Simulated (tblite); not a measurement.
## C6H6B2 (charge +1): geometry relaxation (part 1 of 4)

C6H6B2, charge +1, multiplicity 2, computed with GFN2-xTB geometry optimisation, gas phase (tblite 0.8.0).

It belongs to a series of runs on one base structure; here: electron removed.

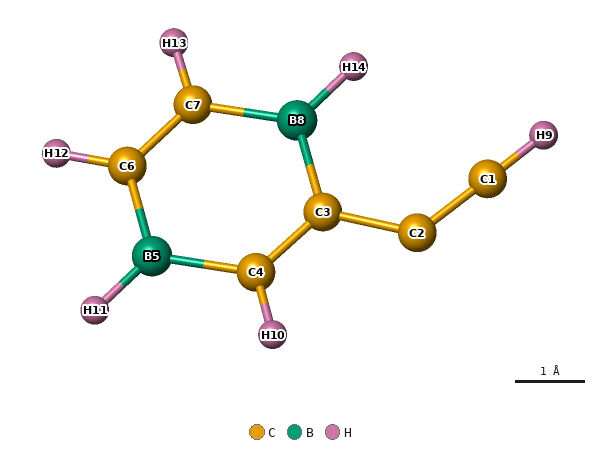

Figure 1. The structure as given in the input (ball-and-stick view, seen at a tilt; atoms are numbered from 1 in the order of the input). Bond lengths as drawn: B–C 1.57 to 1.60 Å, B–H 1.18 Å, C–C 1.31 to 1.46 Å and C–H 1.06 to 1.09 Å.

Input file:
```
{"job": {"kind": "relax", "xc": "GFN2-xTB", "basis": "xTB"}, "charge": 1, "multiplicity": 2}
C      3.210700    -0.438400     0.080800
C      2.109400    -1.155200     0.094200
C      0.764300    -0.588900     0.128100
C     -0.294500    -1.419300     0.138400
B     -1.783100    -0.908000     0.177600
C     -2.018600     0.652600     0.164100
C     -0.976700     1.511400     0.141000
B      0.518500     0.992400     0.125800
H      4.086900     0.149100     0.064900
H     -0.139700    -2.499900     0.153700
H     -2.695100    -1.660500     0.187800
H     -3.032600     1.032600     0.184200
H     -1.166200     2.579100     0.152900
H      1.416000     1.752500     0.099600
```

The first line tells a small driver script what to run in tblite; the rest is the geometry in Å.

Run on 1 CPU thread, shared host.

Run as:
```bash
OMP_NUM_THREADS=1 python <driver script> task.json out
```

Log:
```
step      E/eV     max force
  0    -481.18887    7.294
  1    -481.27219   12.772
  2    -481.87086    2.953
  3    -482.00421    2.173
  4    -482.19911    1.590
  5    -482.31936    1.127
  6    -482.41451    0.938
  7    -482.44769    0.646
  8    -482.47896    0.851
  9    -482.50330    0.539
 10    -482.52407    0.404
 11    -482.54014    0.320
 12    -482.55394    0.334
 13    -482.56944    0.434
 14    -482.58693    0.533
 15    -482.60317    0.446
 16    -482.61723    0.497
 17    -482.63156    0.529
 18    -482.65268    0.540
 19    -482.68016    0.882
 20    -482.68973    1.085
 21    -482.72174    0.545
 22    -482.73411    0.838
 23    -482.74718    0.509
 24    -482.75233    0.671
 25    -482.75854    0.344
 26    -482.76307    0.090
 27    -482.76369    0.055
 28    -482.76409    0.073
 29    -482.76435    0.067
 30    -482.76474    0.047
 31    -482.76497    0.044
 32    -482.76510    0.035
 33    -482.76518    0.036
 34    -482.76525    0.027
 35    -482.76530    0.018
 36    -482.76534    0.015
 37    -482.76537    0.012
 38    -482.76541    0.016
 39    -482.76546    0.024
 40    -482.76554    0.039
 41    -482.76567    0.064
 42    -482.76608    0.115
 43    -482.76449    0.704
 44    -482.76795    0.308
 45    -482.77167    0.356
 46    -482.76366    0.202
 47    -482.75487    1.275
 48    -482.76602    0.216
 49    -482.76484    0.451
 50    -482.76548    0.305
 51    -482.76378    0.427
 52    -482.76651    0.281
 53    -482.76708    0.278
 54    -482.76951    0.338
 55    -482.77858    1.005
 56    -482.79244    1.149
 57    -482.81721    1.868
 58    -482.86674    1.176
 59    -482.91464    0.391
 60    -482.93546    0.422
 61    -482.94381    0.354
 62    -482.96584    0.398
 63    -482.97927    0.348
 64    -482.98607    0.196
 65    -482.99074    0.182
 66    -482.99432    0.134
 67    -482.99633    0.125
 68    -482.99773    0.139
 69    -482.99885    0.131
 70    -483.00023    0.135
 71    -483.00189    0.142
 72    -483.00347    0.102
 73    -483.00469    0.096
 74    -483.00572    0.121
 75    -483.00696    0.127
 76    -483.00891    0.118
 77    -483.01161    0.137
 78    -483.01421    0.109
 79    -483.01590    0.094
 80    -483.01690    0.086
 81    -483.01783    0.081
 82    -483.01894    0.077
 83    -483.02001    0.081
 84    -483.02090    0.079
 85    -483.02180    0.120
 86    -483.02294    0.150
 87    -483.02433    0.151
 88    -483.02551    0.098
 89    -483.02617    0.076
 90    -483.02660    0.055
 91    -483.02708    0.052
 92    -483.02763    0.099
 93    -483.02821    0.082
 94    -483.02868    0.089
 95    -483.02913    0.057
 96    -483.02966    0.050
 97    -483.03020    0.050
 98    -483.03059    0.045
 99    -483.03085    0.042
100    -483.03106    0.032
101    -483.03123    0.037
102    -483.03139    0.049
103    -483.03157    0.047
104    -483.03179    0.034
105    -483.03198    0.034
106    -483.03211    0.031
107    -483.03220    0.030
108    -483.03229    0.032
109    -483.03243    0.030
110    -483.03258    0.035
111    -483.03272    0.038
112    -483.03284    0.036
113    -483.03299    0.033
114    -483.03318    0.031
115    -483.03337    0.025
116    -483.03349    0.024
117    -483.03356    0.025
118    -483.03361    0.024
119    -483.03369    0.020
120    -483.03377    0.017
121    -483.03382    0.015
122    -483.03383    0.014
123    -483.03383    0.019
124    -483.03383    0.025
125    -483.03384    0.009
```

Trajectory as extended XYZ (Å, eV, eV/Å), 58 of the 126 frames kept, from step=0 to step=125:
```
14
Properties=species:S:1:pos:R:3:forces:R:3 step=0 energy=-481.18887
C     3.2107   -0.4384    0.0808   -4.5800  -3.3040   0.0490
C     2.1094   -1.1552    0.0942    3.6850   6.2950   0.0150
C     0.7643   -0.5889    0.1281    0.7430  -2.3470  -0.1000
C    -0.2945   -1.4193    0.1384   -1.4150   0.5710   0.1520
B    -1.7831   -0.9080    0.1776    0.1620  -0.6420  -0.1080
C    -2.0186    0.6526    0.1641    0.8400   0.7700   0.0220
C    -0.9767    1.5114    0.1410   -0.1340  -1.7510   0.0750
B     0.5185    0.9924    0.1258    0.0730   0.7150  -0.0510
H     4.0869    0.1491    0.0649    0.4640  -0.5120  -0.0140
H    -0.1397   -2.4999    0.1537    0.0280   0.2020  -0.0400
H    -2.6951   -1.6605    0.1878    0.2480   0.3500   0.0230
H    -3.0326    1.0326    0.1842   -0.1030  -0.1140  -0.0110
H    -1.1662    2.5791    0.1529    0.1470   0.0620  -0.0310
H     1.4160    1.7525    0.0996   -0.1580  -0.2950   0.0210
14
Properties=species:S:1:pos:R:3:forces:R:3 step=2 energy=-481.87086
C     3.1992   -0.4588    0.0806   -0.5510  -0.4940  -0.0010
C     2.1107   -1.0546    0.0957    1.1480   2.7210   0.0160
C     0.7782   -0.6402    0.1258   -0.8140  -0.3130  -0.0370
C    -0.3220   -1.4077    0.1418   -0.3460  -0.2900   0.0900
B    -1.7801   -0.9214    0.1751   -0.0770   0.0120  -0.0660
C    -2.0072    0.6639    0.1648   -0.6310  -0.6610   0.0420
C    -0.9731    1.4801    0.1427    0.9300   0.3640   0.0370
B     0.5194    1.0051    0.1246   -0.1650  -0.1700  -0.0330
H     4.0865    0.1276    0.0647    0.2090  -0.7660  -0.0070
H    -0.1400   -2.4943    0.1527   -0.1750   0.2990  -0.0270
H    -2.6900   -1.6527    0.1884    0.0050   0.1300   0.0170
H    -3.0337    1.0293    0.1839    0.1280  -0.1300  -0.0110
H    -1.1619    2.5769    0.1522    0.2700  -0.6070  -0.0310
H     1.4132    1.7463    0.1001    0.0690  -0.0940   0.0110
14
Properties=species:S:1:pos:R:3:forces:R:3 step=4 energy=-482.19911
C     3.2321   -0.4545    0.0795   -0.5640  -0.3150   0.0080
C     2.0988   -0.8928    0.0984   -0.1670   0.7070   0.0060
C     0.7428   -0.6726    0.1227   -0.3260   1.0620   0.0060
C    -0.3516   -1.4198    0.1482    0.0330  -0.2110  -0.0030
B    -1.7875   -0.9252    0.1705   -0.3850   0.1310   0.0050
C    -2.0068    0.6482    0.1668    0.1060  -0.0760   0.0000
C    -0.9473    1.4632    0.1461   -0.3890  -0.1450   0.0210
B     0.5131    1.0005    0.1221    0.1750  -0.2040  -0.0160
H     4.1060    0.0736    0.0642    1.5860   0.1060  -0.0270
H    -0.1511   -2.4799    0.1509   -0.1860  -0.4820   0.0040
H    -2.6898   -1.6434    0.1896   -0.2860  -0.1250   0.0060
H    -3.0311    1.0220    0.1832    0.2080  -0.0800  -0.0040
H    -1.1439    2.5440    0.1501    0.2140  -0.2070  -0.0110
H     1.4157    1.7363    0.1009   -0.0190  -0.1600   0.0040
14
Properties=species:S:1:pos:R:3:forces:R:3 step=7 energy=-482.44769
C     3.2585   -0.4436    0.0785    0.4170   0.4940  -0.0040
C     2.0665   -0.6766    0.1014   -0.0750  -0.2810  -0.0120
C     0.6836   -0.6195    0.1208   -0.0200   0.1440   0.0410
C    -0.3705   -1.4411    0.1529    0.4670   0.2490  -0.0760
B    -1.8239   -0.9301    0.1673   -0.0100  -0.3630   0.0510
C    -2.0014    0.6243    0.1686    0.0010  -0.0350  -0.0150
C    -0.9499    1.4343    0.1507   -0.1830   0.0730  -0.0250
B     0.5169    0.9839    0.1187   -0.1190   0.2590   0.0180
H     4.2255   -0.0042    0.0620   -0.0320  -0.6070   0.0030
H    -0.1789   -2.5081    0.1497   -0.0640  -0.1320   0.0190
H    -2.7213   -1.6485    0.1911   -0.3300  -0.1940  -0.0070
H    -3.0139    1.0093    0.1824   -0.0520   0.0350   0.0070
H    -1.1082    2.5041    0.1473    0.0270   0.2810   0.0100
H     1.4165    1.7153    0.1019   -0.0270   0.0750  -0.0090
14
Properties=species:S:1:pos:R:3:forces:R:3 step=9 energy=-482.50330
C     3.2618   -0.4184    0.0786    0.2880   0.2950  -0.0030
C     2.0746   -0.6707    0.1004   -0.0920  -0.1140   0.0010
C     0.6871   -0.5825    0.1235   -0.1080  -0.5280   0.0080
C    -0.3465   -1.4372    0.1477   -0.0350   0.1270  -0.0050
B    -1.8313   -0.9541    0.1710    0.1330  -0.1440   0.0010
C    -2.0033    0.6151    0.1677   -0.0770  -0.0860   0.0060
C    -0.9663    1.4407    0.1493    0.0330   0.1530  -0.0170
B     0.5094    0.9995    0.1198   -0.1860   0.2830   0.0140
H     4.2542   -0.0532    0.0616    0.0470  -0.4800  -0.0010
H    -0.1876   -2.5229    0.1511    0.0980   0.3430  -0.0050
H    -2.7517   -1.6658    0.1908    0.0600  -0.0110  -0.0010
H    -3.0138    1.0099    0.1828   -0.0670  -0.0650   0.0020
H    -1.1019    2.5200    0.1478   -0.0880   0.0400   0.0060
H     1.4146    1.7189    0.1013   -0.0060   0.1860  -0.0060
14
Properties=species:S:1:pos:R:3:forces:R:3 step=11 energy=-482.54014
C     3.2675   -0.3871    0.0787   -0.1540  -0.0290   0.0050
C     2.0819   -0.6601    0.0997    0.1160  -0.0140   0.0070
C     0.6920   -0.5783    0.1256   -0.0390  -0.0860  -0.0200
C    -0.3388   -1.4319    0.1441   -0.1630   0.0900   0.0420
B    -1.8310   -0.9785    0.1735   -0.0100   0.2430  -0.0320
C    -2.0067    0.6044    0.1674   -0.0380   0.0450   0.0130
C    -0.9798    1.4500    0.1474   -0.0200  -0.0250   0.0040
B     0.4941    1.0258    0.1213    0.0630  -0.1030   0.0000
H     4.2872   -0.1235    0.0611    0.1130  -0.2990  -0.0040
H    -0.1879   -2.5136    0.1517    0.1880   0.1760  -0.0180
H    -2.7700   -1.6795    0.1905    0.2920   0.0640   0.0030
H    -3.0175    1.0047    0.1833   -0.0350  -0.1540   0.0000
H    -1.1032    2.5339    0.1484   -0.2180  -0.0830  -0.0010
H     1.4118    1.7333    0.1005   -0.0940   0.1750   0.0000
14
Properties=species:S:1:pos:R:3:forces:R:3 step=13 energy=-482.56944
C     3.2704   -0.3631    0.0790   -0.0040  -0.2280   0.0010
C     2.0880   -0.6529    0.1000    0.0110  -0.0280   0.0070
C     0.6958   -0.5829    0.1256    0.0020   0.4340  -0.0140
C    -0.3455   -1.4210    0.1447    0.1540   0.1180   0.0260
B    -1.8306   -0.9788    0.1728   -0.0520   0.3000  -0.0220
C    -2.0119    0.6000    0.1682    0.0140   0.1260   0.0000
C    -0.9901    1.4547    0.1464   -0.0120  -0.1100   0.0200
B     0.4863    1.0395    0.1225    0.1490  -0.1890  -0.0130
H     4.3163   -0.2045    0.0605   -0.1070  -0.1770   0.0010
H    -0.1732   -2.4914    0.1506    0.1240  -0.1230  -0.0120
H    -2.7606   -1.6850    0.1906    0.2050   0.0150   0.0020
H    -3.0248    0.9887    0.1836   -0.0900  -0.0990   0.0030
H    -1.1221    2.5379    0.1488   -0.2190  -0.1010  -0.0050
H     1.4014    1.7583    0.0999   -0.1750   0.0630   0.0070
14
Properties=species:S:1:pos:R:3:forces:R:3 step=15 energy=-482.60317
C     3.2746   -0.3574    0.0794    0.0070  -0.4460  -0.0010
C     2.0939   -0.6595    0.1007    0.0500   0.1130  -0.0010
C     0.7008   -0.5654    0.1244    0.0340   0.4020   0.0100
C    -0.3435   -1.4007    0.1476    0.3140   0.0520  -0.0160
B    -1.8283   -0.9562    0.1703    0.1540  -0.0910   0.0100
C    -2.0192    0.6049    0.1691   -0.0250   0.0740  -0.0160
C    -0.9987    1.4561    0.1467    0.0010  -0.0030   0.0210
B     0.4867    1.0426    0.1228   -0.0380   0.1040  -0.0170
H     4.3331   -0.2992    0.0601   -0.1940  -0.0490   0.0050
H    -0.1449   -2.4685    0.1484   -0.0080  -0.0910   0.0010
H    -2.7294   -1.6876    0.1908   -0.0030  -0.0390  -0.0030
H    -3.0408    0.9641    0.1842   -0.1050   0.0400   0.0060
H    -1.1621    2.5338    0.1490   -0.0730  -0.0390  -0.0050
H     1.3773    1.7925    0.0998   -0.1120  -0.0270   0.0070
14
Properties=species:S:1:pos:R:3:forces:R:3 step=18 energy=-482.65268
C     3.2935   -0.4065    0.0797   -0.1820  -0.5080   0.0020
C     2.0986   -0.6444    0.1017    0.3790   0.2780  -0.0070
C     0.7130   -0.4895    0.1247    0.0260  -0.3870   0.0110
C    -0.3008   -1.3642    0.1484   -0.1680  -0.0360  -0.0250
B    -1.8010   -0.9479    0.1689    0.1400  -0.2140   0.0220
C    -2.0369    0.6116    0.1682   -0.1150  -0.2690   0.0030
C    -1.0216    1.4618    0.1497   -0.1720   0.1450  -0.0110
B     0.4716    1.0767    0.1212   -0.2770   0.3440   0.0080
H     4.3483   -0.4625    0.0599   -0.0500   0.0420   0.0030
H    -0.1048   -2.4416    0.1456    0.0670   0.2430   0.0050
H    -2.6884   -1.6998    0.1905    0.0380  -0.0040  -0.0060
H    -3.0757    0.9335    0.1858    0.0880   0.0490  -0.0040
H    -1.2274    2.5279    0.1486    0.0470   0.1630   0.0060
H     1.3308    1.8447    0.1003    0.1770   0.1540  -0.0070
14
Properties=species:S:1:pos:R:3:forces:R:3 step=20 energy=-482.68973
C     3.3342   -0.5154    0.0801   -0.0550  -0.6560   0.0010
C     2.1145   -0.5856    0.1032    1.0600   0.2290  -0.0130
C     0.7390   -0.3896    0.1267    0.0170  -0.3320  -0.0130
C    -0.2401   -1.3035    0.1464   -0.4320  -0.0400  -0.0050
B    -1.7447   -0.9623    0.1693   -0.2750   0.1550   0.0120
C    -2.0734    0.5967    0.1668    0.0030  -0.2730   0.0350
C    -1.0844    1.4805    0.1538   -0.3080   0.0850  -0.0520
B     0.4178    1.1722    0.1193   -0.0390  -0.0470   0.0350
H     4.3838   -0.7614    0.0597   -0.7440   0.3470   0.0160
H    -0.0324   -2.3765    0.1414    0.2360   0.1990  -0.0020
H    -2.6232   -1.7256    0.1894    0.0960  -0.0690   0.0000
H    -3.1272    0.8850    0.1883    0.2640  -0.0710  -0.0200
H    -1.3318    2.5364    0.1485   -0.0100   0.2410   0.0240
H     1.2672    1.9485    0.1003    0.1870   0.2310  -0.0180
14
Properties=species:S:1:pos:R:3:forces:R:3 step=22 energy=-482.73411
C     3.3394   -0.5676    0.0801   -0.8130  -0.2010   0.0170
C     2.1227   -0.5775    0.1035    0.5220   0.0840  -0.0070
C     0.7438   -0.3919    0.1262    0.0190   0.0160  -0.0090
C    -0.2430   -1.2974    0.1462   -0.0950   0.0260  -0.0110
B    -1.7392   -0.9590    0.1696   -0.2940   0.1100   0.0120
C    -2.0778    0.5882    0.1676    0.0610  -0.0270   0.0260
C    -1.0994    1.4844    0.1535   -0.0530   0.0670  -0.0500
B     0.4092    1.1837    0.1194    0.1030  -0.0930   0.0300
H     4.3655   -0.7631    0.0601    0.3820   0.0290  -0.0060
H    -0.0146   -2.3621    0.1408    0.1730   0.0410  -0.0010
H    -2.6046   -1.7268    0.1891   -0.0620  -0.1800   0.0040
H    -3.1255    0.8817    0.1878    0.1020  -0.0900  -0.0150
H    -1.3447    2.5428    0.1491   -0.0390   0.1530   0.0230
H     1.2675    1.9642    0.1001   -0.0080   0.0660  -0.0130
14
Properties=species:S:1:pos:R:3:forces:R:3 step=24 energy=-482.75233
C     3.3490   -0.6491    0.0806   -0.6690  -0.0460   0.0150
C     2.1366   -0.5441    0.1045    0.4590  -0.0960  -0.0130
C     0.7531   -0.3568    0.1257    0.0150   0.1360   0.0010
C    -0.2299   -1.2695    0.1451    0.0540   0.0290  -0.0100
B    -1.7359   -0.9540    0.1703    0.0050  -0.1030   0.0070
C    -2.0889    0.5762    0.1695    0.1060   0.2330   0.0020
C    -1.1330    1.4970    0.1516    0.2260   0.0690  -0.0250
B     0.3922    1.2168    0.1206    0.0560  -0.0120   0.0110
H     4.3783   -0.8683    0.0602    0.0650   0.0590   0.0010
H     0.0344   -2.3269    0.1386    0.0620   0.0440  -0.0020
H    -2.5729   -1.7487    0.1890   -0.1420  -0.1910   0.0070
H    -3.1355    0.8554    0.1873   -0.0790  -0.0530  -0.0050
H    -1.3920    2.5570    0.1509   -0.0230  -0.0170   0.0140
H     1.2439    2.0147    0.0992   -0.1340  -0.0530  -0.0040
```

Cost: the GFN2-xTB geometry optimisation behind this (14 atoms in its input) needed 0.74 s (wall time) on one thread of Arm Neoverse V1, with a peak memory of 0.18 GiB. The machine was shared, so the time is rough.
